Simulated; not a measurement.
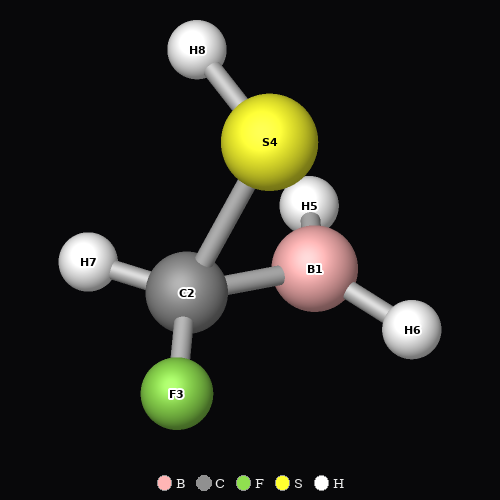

The system is CH₄BFS (SMILES BC(F)S) with the probe Ag+; the picture shows it without the atoms that are moved over the map. 
- The probe is moved over the plane through the molecule's long axis and the normal of its main plane.
- The first coordinate is: x of the probe's Ag atom; the second: z of the probe's Ag atom.
- Nothing is relaxed (molecule and probe rigid).
- The scan uses a 13 × 13 grid. At 33 points there is no value (left out of the scan, as a rule where atoms come close).
- Energies are in eV, from molecule and probe far apart, each relaxed in its own basis (no counterpoise correction).
- Energies and slopes of some neighbouring points disagree (a jump in structure or state, or too coarse a mesh).
- All numbers below come from RKS B3LYP-D4/def2-SVP.

Range: x of the probe's Ag atom from −4.86 to 4.86 Å; z of the probe's Ag atom from −4.86 to 4.86 Å.

### What landscape does the calculation give?

The lowest grid point is at x of the probe's Ag atom = 1.62 Å, z of the probe's Ag atom = 2.43 Å [nearest 1 H at 2.09 Å], −1.41 eV from molecule and probe far apart, each relaxed in its own basis (no counterpoise correction). The highest grid point, x of the probe's Ag atom = 0.00 Å, z of the probe's Ag atom = 1.62 Å [nearest 1 H at 1.51 Å], lies 4.56 eV above the lowest.

| z of the probe's Ag atom ↓, x of the probe's Ag atom → | −4.86 | −4.05 | −3.24 | −2.43 | −1.62 | −0.81 | 0.00 | 0.81 | 1.62 | 2.43 | 3.24 | 4.05 | 4.86 |
| --- | --- | --- | --- | --- | --- | --- | --- | --- | --- | --- | --- | --- | --- |
| 4.86 | −0.16 | −0.18 | −0.21 | −0.24 | −0.27 | −0.29 | −0.31 | −0.30 | −0.28 | −0.23 | −0.19 | −0.14 | −0.11 |
| 4.05 | −0.19 | −0.23 | −0.29 | −0.37 | −0.45 | −0.53 | −0.58 | −0.58 | −0.52 | −0.41 | −0.30 | −0.20 | −0.14 |
| 3.24 | −0.23 | −0.32 | −0.46 | −0.66 | −0.85 | −1.00 | −1.09 | −1.11 | −1.00 | −0.78 | −0.53 | −0.32 | −0.18 |
| 2.43 | −0.29 | −0.46 | −0.77 | −1.10 | −1.24 | −1.35 | −1.30 | −1.23 | −1.41 | −1.31 | −0.91 | −0.51 | −0.25 |
| 1.62 | −0.35 | −0.65 | −1.03 | 0.88 | – | – | 3.14 | – | – | −1.00 | −1.26 | −0.73 | −0.33 |
| 0.81 | −0.41 | −0.80 | −0.40 | – | – | – | – | – | – | – | −1.15 | −0.87 | −0.37 |
| 0.00 | −0.40 | −0.81 | 0.11 | – | – | – | – | – | – | – | −0.64 | −0.80 | −0.33 |
| −0.81 | −0.32 | −0.65 | −0.70 | – | – | – | – | – | – | – | −0.46 | −0.57 | −0.21 |
| −1.62 | −0.20 | −0.38 | −0.65 | −0.08 | – | – | – | – | – | – | −0.38 | −0.29 | −0.07 |
| −2.43 | −0.10 | −0.16 | −0.30 | −0.43 | 0.86 | – | – | 0.89 | 0.32 | −0.09 | −0.21 | −0.05 | 0.05 |
| −3.24 | −0.04 | −0.05 | −0.09 | −0.20 | −0.28 | −0.08 | −0.04 | −0.13 | −0.09 | −0.04 | 0.04 | 0.10 | 0.11 |
| −4.05 | −0.02 | 0.00 | 0.00 | −0.02 | −0.06 | −0.07 | −0.02 | 0.06 | 0.12 | 0.14 | 0.15 | 0.14 | 0.12 |
| −4.86 | −0.01 | 0.02 | 0.04 | 0.06 | 0.07 | 0.09 | 0.12 | 0.15 | 0.17 | 0.17 | 0.16 | 0.13 | 0.10 |

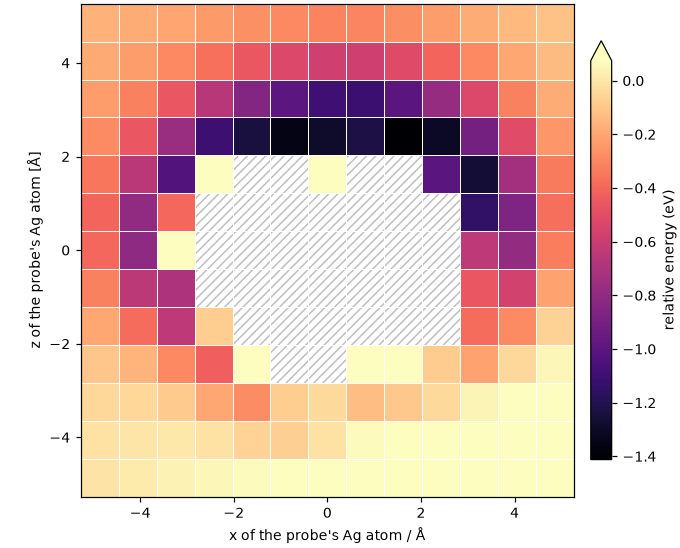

Drawn: one coloured cell a grid point, one colour for all values above the top of the scale, hatched blanks where no value was computed.

Each point was launched as `dft run input.yaml --threads 1 --pin off --max-ram 2560MiB --backend cpu --events-out ev --progress --plain --runs-dir out`. The whole map (136 points run) took 39 min on 1 thread of Arm Neoverse N1, with other jobs on the host.
